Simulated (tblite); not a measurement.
## C$_{2}$H$_{6}$B (charge −1): frequency calculation

The run: frequency calculation of C$_{2}$H$_{6}$B, charge −1. Method and program: GFN2-xTB harmonic vibrations, gas phase (tblite 0.8.0).

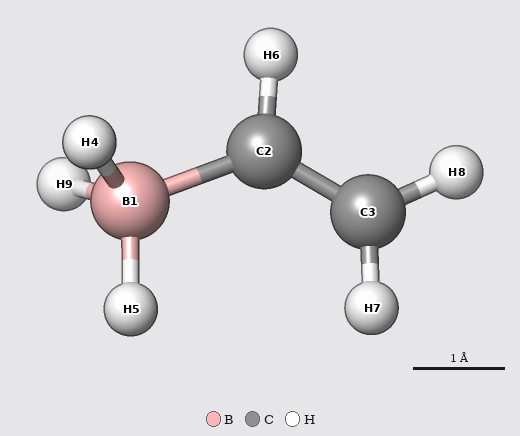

**Figure 1.** The structure as given in the input (ball-and-stick view, seen at a tilt; atoms are numbered from 1 in the order of the input).

Results in brief:

- outcome: converged
- total energy: −237.2018 eV
- zero-point energy: 42.1730 kcal/mol
- hardware: 1 CPU thread, shared host
- peak memory: 0.46 GiB

The input:
```
{"job": {"kind": "ir", "xc": "GFN2-xTB", "basis": "xTB"}, "charge": -1, "multiplicity": 1}
B      1.375457    -0.014432    -0.204753
C     -0.167284    -0.466674    -0.072760
C     -1.247316     0.298779    -0.019819
H      1.998448    -0.447958     0.763385
H      1.492622     1.201824    -0.256337
H     -0.352711    -1.547090    -0.020349
H     -1.174787     1.378721    -0.063916
H     -2.270591    -0.079867     0.070225
H      1.847942    -0.517523    -1.222898
```

The first line tells a small driver script what to run in tblite; the rest is the geometry in Å.

Command:
```bash
OMP_NUM_THREADS=1 python <driver script> task.json out
```

What the program printed:
```
mode    cm-1     km/mol
  1     127.4      0.19
  2     338.0      3.59
  3     445.9      3.76
  4     768.5     10.23
  5     839.0      1.19
  6     863.6     21.62
  7     895.2     51.32
  8    1049.7     22.96
  9    1054.6      2.32
 10    1172.1    340.41
 11    1251.3    117.01
 12    1252.5    112.62
 13    1300.1      3.29
 14    1445.2     38.11
 15    1664.6      6.03
 16    2031.3    659.89
 17    2069.6    669.41
 18    2194.2    346.95
 19    2840.1    212.61
 20    2876.9    405.59
 21    3021.0    136.37
ZPE 176.454  H(298)-E 190.900  G(298)-E 109.475 kJ/mol  S 273.10 J/(mol K)
```

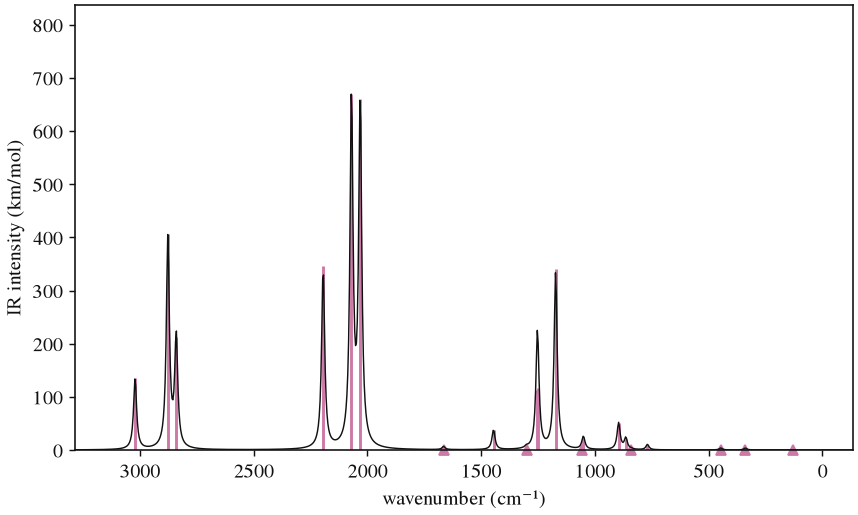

**Figure 2.** Harmonic infrared spectrum, unscaled: sticks (degenerate modes added up, dark ones marked on the axis) with a Lorentzian envelope of 16 cm⁻¹ full width, scaled to the tallest stick. 21 modes from 127 to 3021 cm⁻¹, none imaginary. The strongest line is at 2070 cm⁻¹ (669 km/mol).

Time and hardware: the GFN2-xTB harmonic vibrations run behind this (9 atoms in its input) needed 0.1 s on one thread of Arm Neoverse V2. The machine was shared, so the time is rough.
